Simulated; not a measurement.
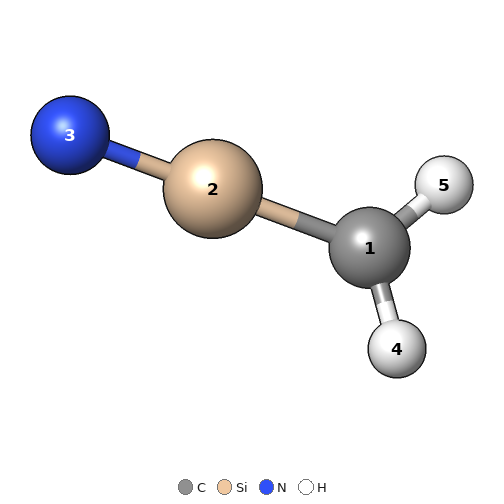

Atoms carry their numbers in the input. Charge −1, singlet. The computed structure is the end point of a PBE0-D4/def2-TZVPD optimisation. No frequency run is at hand to confirm it as a minimum.

Give these bond angles: Si2–C1–H4, H4–C1–H5, C1–Si2–N3.

```json
{"angle": "Si2–C1–H4", "degrees": "121.3"}
{"angle": "H4–C1–H5", "degrees": "117.4"}
{"angle": "C1–Si2–N3", "degrees": "180.0"}
```

The PBE0-D4/def2-TZVPD run behind this (5 atoms in its input) needed 19 s (wall time) on 2 threads of Arm Neoverse V1. The host was shared, so the time is rough. The program was a development build.
